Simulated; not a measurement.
**CaI$_{2}$: single-point calculation**

The run: single-point calculation of CaI$_{2}$ (3 atoms in the cell). Method and program: DFT, PBEsol, plane waves, PAW.

The structure was built on a prototype by a generator; it need not be a known phase.

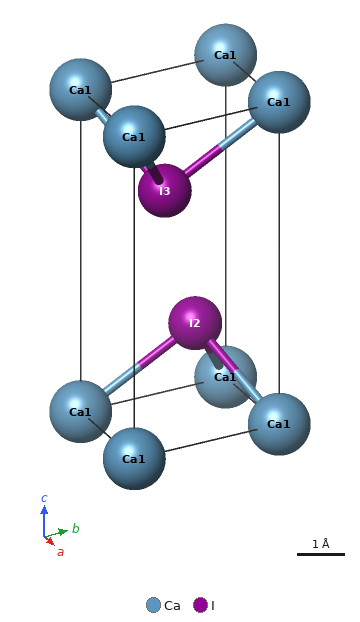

**Figure 1.** The structure as given in the input (ball-and-stick view of the cell of the calculation, seen slightly off an axis; atoms are numbered from 1 in the order of the input). Near neighbours in the crystal (not all of them lie inside the picture): Ca has 6 I at 3.12 Å; I has 3 Ca at 3.12 Å.

The input:
```yaml
crystal:
  lattice:
    - [4.424099826965, 0.0, 0.0]
    - [-2.212049913483, 3.83138283903, 0.0]
    - [0.0, 0.0, 7.1369912304]
  atoms:
    - { symbol: Ca, position: [0.0, 0.0, 0.0] }
    - { symbol: I, position: [0.3333333333333, 0.6666666666667, 0.252] }
    - { symbol: I, position: [0.6666666666667, 0.3333333333333, 0.748] }
basis:
  ecutwfc: 420
  ecutrho_ratio: 4
kpoints:
  mp_grid: { grid: [10, 10, 6] }
hamiltonian:
  xc: pbesol
  pseudopotentials: { kind: paw, source: jth }
scf:
  occupations: { method: gaussian, width: 0.05 }
  initial_density: { chi_scale: 0.3 }
  eigensolver: { kind: davidson }
output:
  forces: true
  stress: true
```

Machine: 4 threads of AMD EPYC 7571, 12 GiB of memory available, shared host.

Launch command:
```bash
dft run input.yaml --threads 4 --pin off --max-ram 9216MiB --backend cpu --events-out ev --progress --plain --runs-dir out
```

The program's output:
```
Error: inconsistent input (hamiltonian.pseudopotentials.source, hamiltonian.xc, hamiltonian.pseudopotentials.xc_functional): this build's library has no table of `source: jth` for `kind: paw` and the PBEsol files: it has one for `kind: paw` and the PBE files, or for `kind: paw` and the LDA files. Leave `source` out
```

Outcome:

```tsv
quantity	value
outcome	refused by the program
space group (tolerance 0.01 Å)	P-3m1 (164)
```

What went wrong:

Settings chosen away from the usual ones: hamiltonian.pseudopotentials = {"kind": "paw", "source": "jth"}, scf.initial_density.chi_scale = 0.3, scf.eigensolver.kind = "davidson". The program refused the input: “inconsistent input (hamiltonian.pseudopotentials.source, hamiltonian.xc, hamiltonian.pseudopotentials.xc_functional): this build's library has no table of `source: jth` for `kind: paw` and the PBEsol files: it has one for `kind: paw` and the PBE files, or for `kind: paw` and the LDA files. Leave `source` out”

Timing: the run behind this (3 atoms in its input) lasted 0.09 s of wall time on 4 threads of AMD EPYC 7571. The machine was shared with other jobs. The program was a development build.
